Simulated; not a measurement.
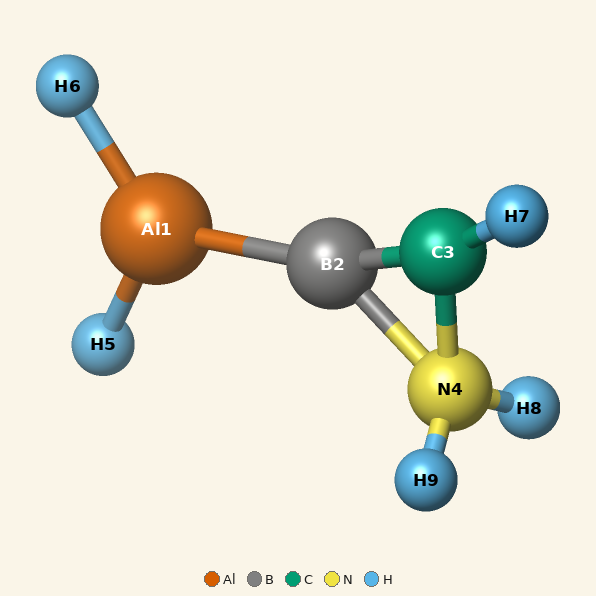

The atoms are numbered. The geometry was computed by an optimisation with PBE-D4/def2-SVP. No frequency run is at hand to confirm it as a minimum.

Give these bond angles: B2–Al1–H5, B2–Al1–H6, Al1–B2–C3, Al1–B2–N4, C3–B2–N4, B2–C3–N4, B2–C3–H7, N4–C3–H7, B2–N4–C3, B2–N4–H8, C3–N4–H8.

| angle | degrees |
| --- | --- |
| B2–Al1–H5 | 121.3 |
| B2–Al1–H6 | 121.8 |
| Al1–B2–C3 | 165.0 |
| Al1–B2–N4 | 137.7 |
| C3–B2–N4 | 57.3 |
| B2–C3–N4 | 69.8 |
| B2–C3–H7 | 165.2 |
| N4–C3–H7 | 125.0 |
| B2–N4–C3 | 52.9 |
| B2–N4–H8 | 121.7 |
| C3–N4–H8 | 119.7 |

Timing: a run of the calculation behind this (9 atoms in its input) took 57 s of wall time on 2 threads of Intel Xeon Platinum 8259CL. The host was shared, so the time is rough. The program was a development build.
